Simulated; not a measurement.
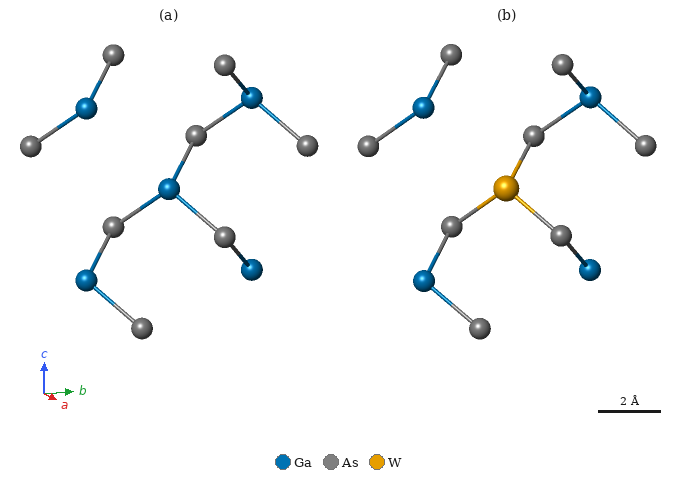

Left: perfect GaAs. Right: the same region with one point defect, after relaxing the atoms in a supercell of 64 sites. A ball-and-stick model of the atoms within 5.4 Å of one point, in a slice 3.4 Å thick across the line of sight, seen slightly off an axis.

Level of theory: DFT, PBEsol, PAW, plane waves. Set-up: plane-wave cutoff 420 eV; k-point mesh 1 × 1 × 1; mesh shifted by (0.25, 0.25, 0.25); no spin polarisation. Fermi-Dirac smearing of 0.01 eV. A uniform background neutralises the charged cell. The axes drawn are those of the host's conventional cell.

What kind of defect was made?

A gallium atom is replaced by tungsten.

The charge state of the cell is +1.

What does the relaxation do around it?

In the host the Ga atom has 4 As at 2.45 Å; the W atom ends with 4 As at 2.41 to 2.42 Å. Of the host's atoms, an arsenic atom moves furthest from its site, by 0.07 Å.

Limits of the set-up: the cell is charged, on a uniform background, and energies carry no finite-size correction.

Run time: the PBEsol relaxation behind this (64 atoms in its input) needed 5.4 s (wall time) on one NVIDIA GB200 GPU, with 8 threads of Arm Neoverse V2. The machine was shared, so the time is rough. The program was a development build.
